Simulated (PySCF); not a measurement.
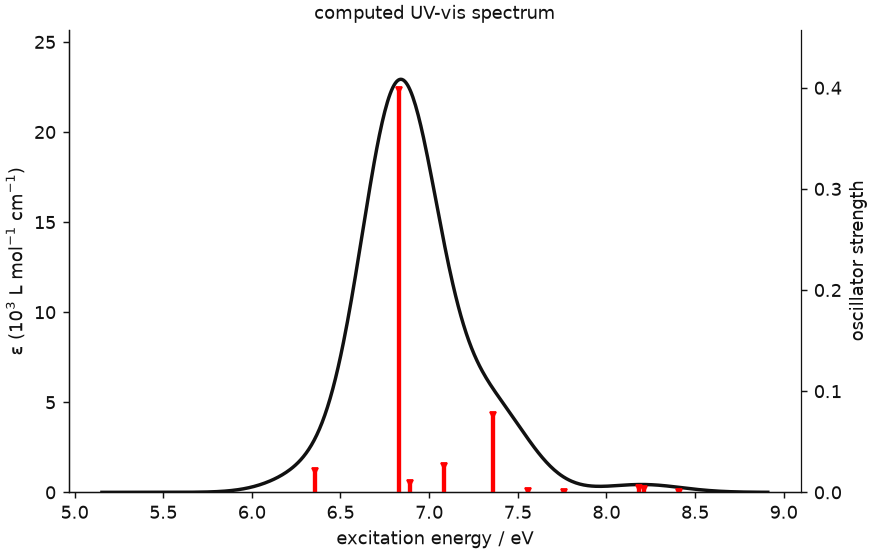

Computed absorption of C₃H₆BFO₂, SMILES C=COB(F)OC. Vertical TDDFT excitations, PBE0/6-31+G(d), PySCF, at a PBE0-D3(BJ)/def2-SVP geometry (no frequency check), gas phase. Only the first 10 singlet excitations are included; each is broadened by a Gaussian of 1/e half-width 0.30 eV. Sticks give oscillator strengths (right axis).

Q: Does any vertical transition fall in the visible?

A: No singlet lies below 3.1 eV (beyond 400 nm), so at this level no vertical transition falls in the visible.

Q: Where is the maximum of the broadened curve, and how high is it?

A: At about 6.8 eV (181 nm), with ε near 23000 L mol⁻¹ cm⁻¹.

Q: Where is the lowest singlet, and is it bright?

A: S1 lies at 6.35 eV (195 nm) with f = 0.021, mainly HOMO → LUMO+1 (90 %); it is weak.

Note: states above the negative HOMO energy depend on the basis; one conformer of a flexible molecule; core orbitals are frozen in the response.

Time and hardware: the TDDFT PBE0/6-31+G* run behind this (13 atoms in its input) took 16 s of wall time on one thread of Intel Xeon Platinum 8488C, with a peak memory of 0.71 GiB. The host was shared with other jobs.
